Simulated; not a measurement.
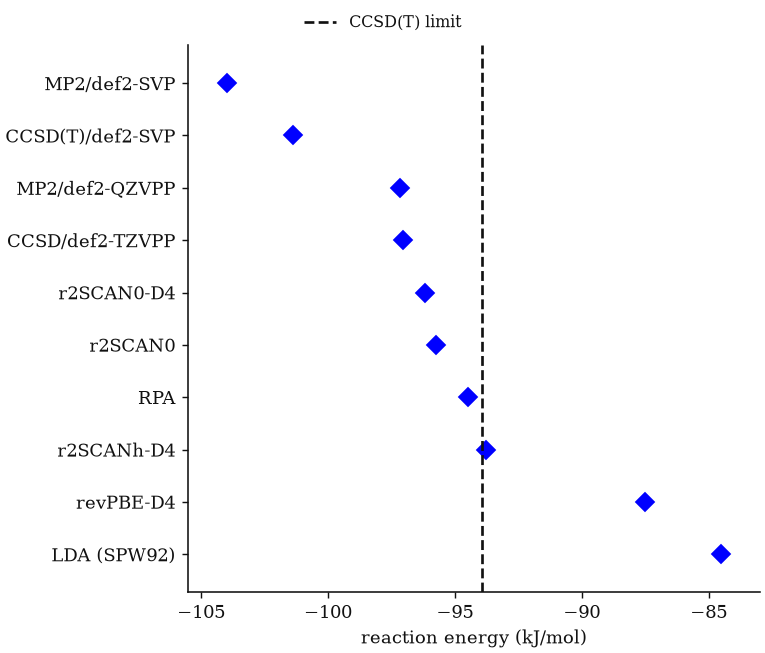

Electronic reaction energy of CH₃BF₂O (OB(F)CF) + AlNH₄ ([NH2][AlH2]) → AlBNH₄OF (OB(F)[NH][AlH2]) + CH₃F (CF) (SMILES in brackets) at several levels (functionals in def2-TZVPP unless a basis is named), isolated molecules at PBE0-D4 triple-zeta geometries, minima by their frequencies, no zero-point or thermal terms. The line is frozen-core CCSD(T) at the basis limit (MP2 extrapolated from triple and quadruple zeta, plus CCSD(T) less MP2 in a smaller set). RPA holds a correlation term that converges slowly with the basis, so part of the distance to the limit is basis error. No dispersion term is added to r2SCAN0. The distance of MP2/def2-SVP, CCSD(T)/def2-SVP, MP2/def2-QZVPP and CCSD/def2-TZVPP to the limit includes basis error.

Question: What do zero-point energy and temperature add?

Answer: Zero-point change 2.4 kJ/mol; at 298.15 K and 1 bar the CCSD(T) limit plus thermal terms gives an enthalpy of reaction of −91.1 and a free energy of −90.4 kJ/mol (harmonic PBE0-D4 modes, ideal gas).

Question: What range do the values span, the line included?

Answer: From −104.0 kJ/mol (MP2/def2-SVP) to −84.5 kJ/mol (LDA (SPW92)).

Note: one conformer of each flexible molecule.
